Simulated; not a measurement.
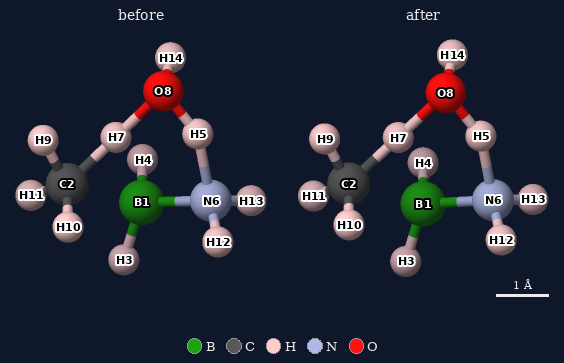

The structure of CH₁₀BNO before (left) and after (right) a saddle-point search, at one scale.

A ball-and-stick model, seen at a tilt.

The reaction that was planned forms B1–N6, H5–O8, C2–H7 and breaks B1–C2, H5–N6, H7–O8 (atoms numbered from 1 in input order).

Theory: RKS PBE0-D4/def2-TZVP.

What changed between the two?

The search converged after 17 steps with a largest force component of 0.002 eV/Å and a curvature of −10.04 eV/Å² along the mode that it followed. The atom that moves furthest after the best rigid fit is H14 (0.14 Å). Largest moves by element: H 0.14 Å, O 0.05 Å, N 0.03 Å, B 0.03 Å, C 0.02 Å. Some distances before and after: H5–N6 1.446 → 1.392 Å, H5–O8 1.089 → 1.120 Å, B1–H3 1.220 → 1.206 Å, C2–H10 1.098 → 1.089 Å. Among the angles between lasting bonds that change: H5–O8–H14 105.1° → 108.3°.

Timing: the run behind this (14 atoms in its input) took 2 min of wall time on 4 threads (processor not recorded). The program was a development build.
